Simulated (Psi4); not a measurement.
**B3LYP/def2-SVP (core potential) run of C2H6Hg (dimethylmercury)**

What is the vertical singlet–triplet gap of C2H6Hg (dimethylmercury) at B3LYP/def2-SVP (core potential)? 

Program for the calculation: Psi4 1.11.

11 further runs of the same task are left out: 11 that didn't finish.

## Step 1: The system as given

The species is C2H6Hg (9 atoms), meant as a singlet with charge 0. As SMILES, `[CH3][Hg][CH3]`. The coordinates come from a PBE0-D4/def2-TZVP relaxation.

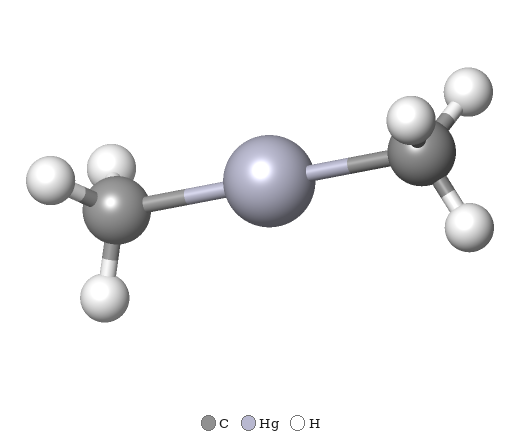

The structure, seen from a chosen angle (carbon grey, mercury light grey, hydrogen white).

## Step 2: A single-point energy at B3LYP/def2-SVP (core potential)

Input file run.py:

```python
import psi4

psi4.set_memory(1600000000)
psi4.set_num_threads(1)
psi4.core.set_output_file('run.log', False)

m = psi4.geometry("""
C     -1.97633227     2.67286643    -2.15135871
Hg     0.00001890     0.00001890     0.00000000
C      1.97635117    -2.67286643     2.15137760
H     -3.67937235     1.83460281    -2.96040715
H     -0.79931636     3.37321782    -3.69462244
H     -2.53410384     4.27645022    -0.97878365
H      1.11954935    -4.53929223     1.95169024
H      3.94157185    -2.78934914     1.53341826
H      1.95165245    -2.15564838     4.14872363
units au
symmetry c1
no_reorient
no_com
""")

psi4.set_options(dict(puream=True, e_convergence=1e-09, d_convergence=1e-08, scf_type='pk', dft_radial_points=99, dft_spherical_points=590))

e, wfn = psi4.energy('b3lyp/def2-SVP', return_wfn=True)
psi4.oeprop(wfn, 'DIPOLE', 'MULLIKEN_CHARGES', 'QUADRUPOLE')
print(f'b3lyp/def2-SVP energy: {e:.10f} Eh')
```

The run is started by

```sh
python run.py
```

run.log:

```text
[...]
    !!!  WARNING: ECP capability is in beta. Please check occupations closely.  !!!
[...]
  Running in c1 symmetry.
[...]
  Nuclear repulsion =  113.071918698921323
[...]
  Multiplicity = 1
[...]
  Nalpha       = 19
  Nbeta        = 19
[...]
    Number of basis functions: 90
[...]
   @RKS iter   1:  -232.76828033402140   -7.42445e-01   1.06836e-02 DIIS/ADIIS
[...]
   @RKS iter  10:  -233.28081109903306   -4.88853e-12   3.40236e-09 DIIS
[...]
    Orbital Energies [Eh]
    ---------------------
    Doubly Occupied:
       1A    -10.165227     2A    -10.165213     3A     -4.480245
       4A     -2.616609     5A     -2.611773     6A     -2.611773
       7A     -0.677558     8A     -0.657159     9A     -0.477978
      10A     -0.470350    11A     -0.470350    12A     -0.448685
      13A     -0.448685    14A     -0.387380    15A     -0.387378
      16A     -0.363553    17A     -0.363551    18A     -0.332746
      19A     -0.248315
[...]
  @RKS Final Energy:  -233.28081109903306
   => Energetics <=
    Nuclear Repulsion Energy =            113.0719186989213227
    One-Electron Energy =                -600.3081267767320242
    Two-Electron Energy =                 275.9145245343981401
    DFT Exchange-Correlation Energy =     -21.9591275556204764
    Empirical Dispersion Energy =           0.0000000000000000
    VV10 Nonlocal Energy =                  0.0000000000000000
    Total Energy =                       -233.2808110990330590
[...]
 Multipole Moments:
 ------------------------------------------------------------------------------------
     Multipole            Electronic (a.u.)      Nuclear  (a.u.)        Total (a.u.)
 ------------------------------------------------------------------------------------
 L = 1.  Multiply by 2.5417464519 to convert [e a0] to [Debye]
 Dipole X            :         -0.0004784            0.0004725           -0.0000059
 Dipole Y            :         -0.0003494            0.0003591            0.0000097
 Dipole Z            :         -0.0001395            0.0001322           -0.0000073
 Magnitude           :                                                    0.0000135
 L = 2.  Multiply by 1.3450342976 to convert [e a0^2] to [Debye ang]
 Quadrupole XX       :       -117.1381475           88.0678156          -29.0703319
 Quadrupole XY       :        105.1988926         -103.9568514            1.2420412
[...]
  Mulliken Charges: (a.u.)
   Center  Symbol    Alpha    Beta     Spin     Total
       1     C     3.15659  3.15659  0.00000 -0.31318
       2    HG     9.79747  9.79747  0.00000  0.40506
       3     C     3.15659  3.15659  0.00000 -0.31318
       4     H     0.48156  0.48156  0.00000  0.03689
       5     H     0.48156  0.48156  0.00000  0.03688
       6     H     0.48156  0.48156  0.00000  0.03688
       7     H     0.48156  0.48156  0.00000  0.03688
       8     H     0.48156  0.48156  0.00000  0.03688
       9     H     0.48156  0.48156  0.00000  0.03688
   Total alpha = 19.00000, Total beta = 19.00000, Total charge =  0.00000
```

The script printed:

```text
b3lyp/def2-SVP energy: -233.2808110990 Eh
```

Run time: 17 s. Hardware: 1 thread of Intel Xeon Platinum 8375C at 2.90GHz (Ice Lake), shared host; peak memory 0.86 GiB.

## Step 3: The triplet

Input file calc.py:

```python
import psi4

psi4.set_memory(1600000000)
psi4.set_num_threads(1)
psi4.core.set_output_file('output.dat', False)

mol = psi4.geometry("""
0 3
C     -1.045830     1.414420    -1.138450
Hg     0.000010     0.000010     0.000000
C      1.045840    -1.414420     1.138460
H     -1.947040     0.970830    -1.566580
H     -0.422980     1.785030    -1.955110
H     -1.340990     2.263000    -0.517950
H      0.592440    -2.402090     1.032790
H      2.085790    -1.476060     0.811450
H      1.032770    -1.140720     2.195410
symmetry c1
""")

psi4.set_options({
    'reference': 'uks',
    'puream': True,
    'e_convergence': 1e-09,
    'd_convergence': 1e-08,
    'scf_type': 'pk',
    'dft_radial_points': 99,
    'dft_spherical_points': 590,
    'maxiter': 100,
})

e_tot, wfn = psi4.energy("b3lyp/def2-SVP", molecule=mol, return_wfn=True)
psi4.oeprop(wfn, "QUADRUPOLE", "LOWDIN_CHARGES", "WIBERG_LOWDIN_INDICES")
print(f'total energy {e_tot:.8f} hartree = {e_tot * 27.211386:.5f} eV')
for k, v in sorted(psi4.core.scalar_variables().items()):
    print(f'{k:45s} {v:18.10f}')
```

The run is started by

```sh
python calc.py
```

output.dat:

```text
[...]
    !!!  WARNING: ECP capability is in beta. Please check occupations closely.  !!!
[...]
  Running in c1 symmetry.
[...]
  Nuclear repulsion =  113.071918653639798
[...]
  Multiplicity = 3
[...]
  Nalpha       = 20
  Nbeta        = 18
[...]
    Number of basis functions: 90
[...]
   @UKS iter   1:  -232.40874216528729   -3.93071e-01   1.12114e-02 DIIS/ADIIS
[...]
   @UKS iter  40:  -233.07006628935594    3.55271e-12   5.83886e-10 DIIS
[...]
   @S^2 Observed:                2.009243899E+00
[...]
    Orbital Energies [Eh]
    ---------------------
    Alpha Occupied:
       1A    -10.246375     2A    -10.246361     3A     -4.487260
       4A     -2.634684     5A     -2.617481     6A     -2.609623
       7A     -0.742863     8A     -0.722036     9A     -0.521716
      10A     -0.497936    11A     -0.491810    12A     -0.446563
      13A     -0.446217    14A     -0.441317    15A     -0.439130
      16A     -0.409223    17A     -0.405280    18A     -0.355767
      19A     -0.333339    20A     -0.047704
    Alpha Virtual:
      21A     -0.011931    22A     -0.004925    23A      0.058159
      24A      0.092412    25A      0.112178    26A      0.114389
[...]
  @UKS Final Energy:  -233.07006628935594
   => Energetics <=
    Nuclear Repulsion Energy =            113.0719186536397984
    One-Electron Energy =                -598.9662783025789849
    Two-Electron Energy =                 274.7058901336856138
    DFT Exchange-Correlation Energy =     -21.8815967741023769
    Empirical Dispersion Energy =           0.0000000000000000
    VV10 Nonlocal Energy =                  0.0000000000000000
    Total Energy =                       -233.0700662893559638
[...]
 Multipole Moments:
 ------------------------------------------------------------------------------------
     Multipole            Electronic (a.u.)      Nuclear  (a.u.)        Total (a.u.)
 ------------------------------------------------------------------------------------
 L = 1.  Multiply by 2.5417464519 to convert [e a0] to [Debye]
 Dipole X            :         -0.0459912           -0.0001867           -0.0461779
 Dipole Y            :         -0.0091980           -0.0002629           -0.0094610
 Dipole Z            :          0.0306281            0.0000920            0.0307201
 Magnitude           :                                                    0.0562639
 L = 2.  Multiply by 1.3450342976 to convert [e a0^2] to [Debye ang]
 Quadrupole XX       :       -115.8278379           88.0678158          -27.7600221
 Quadrupole XY       :         99.6738227         -103.9568514           -4.2830287
[...]
```

On the terminal:

```text
total energy -233.07006629 hartree = -6342.15954 eV
CURRENT ENERGY                                   -233.0700662894
CURRENT REFERENCE ENERGY                         -233.0700662894
DD SOLVATION ENERGY                                 0.0000000000
DFT FUNCTIONAL TOTAL ENERGY                      -233.0700662894
DFT TOTAL ENERGY                                 -233.0700662894
DFT VV10 ENERGY                                     0.0000000000
DFT XC ENERGY                                     -21.8815967741
GRID ELECTRONS ALPHA                               20.0000000666
GRID ELECTRONS BETA                                18.0000000116
GRID ELECTRONS TOTAL                               38.0000000782
NUCLEAR REPULSION ENERGY                          113.0719186536
ONE-ELECTRON ENERGY                              -598.9662783026
PCM POLARIZATION ENERGY                             0.0000000000
PE ENERGY                                           0.0000000000
SCF ITERATION ENERGY                             -233.0700662894
SCF ITERATIONS                                     40.0000000000
SCF TOTAL ENERGY                                 -233.0700662894
TWO-ELECTRON ENERGY                               274.7058901337
XC GRID RADIAL POINTS                              99.0000000000
XC GRID SPHERICAL POINTS                          590.0000000000
XC GRID TOTAL POINTS                           498866.0000000000
```

Wall time 91 s (1 thread of Intel Xeon Platinum 8375C at 2.90GHz (Ice Lake), shared host); peak memory 0.86 GiB.

## Step 4: Summary of results

Level: B3LYP/def2-SVP (core potential).

| quantity | value |
| --- | --- |
| singlet: total energy | -233.28081 Eh |
| singlet: dipole moment | 0.00 D |
| singlet: HOMO energy | -6.76 eV |
| singlet: LUMO energy | -0.03 eV |
| singlet: HOMO–LUMO gap | 6.73 eV |
| triplet: total energy | -233.07007 Eh |
| triplet: dipole moment | 0.14 D |
| triplet: HOMO energy (highest over α and β) | -1.30 eV |
| triplet: ⟨S²⟩ | 2.009 |
| vertical energy of the triplet above the singlet | 5.735 eV |

What this shows: At this shape the triplet lies 5.73 eV (553 kJ/mol) above the singlet. Mulliken charges (singlet) run from -0.31 on C1 to +0.41 on Hg2; they depend strongly on the basis.
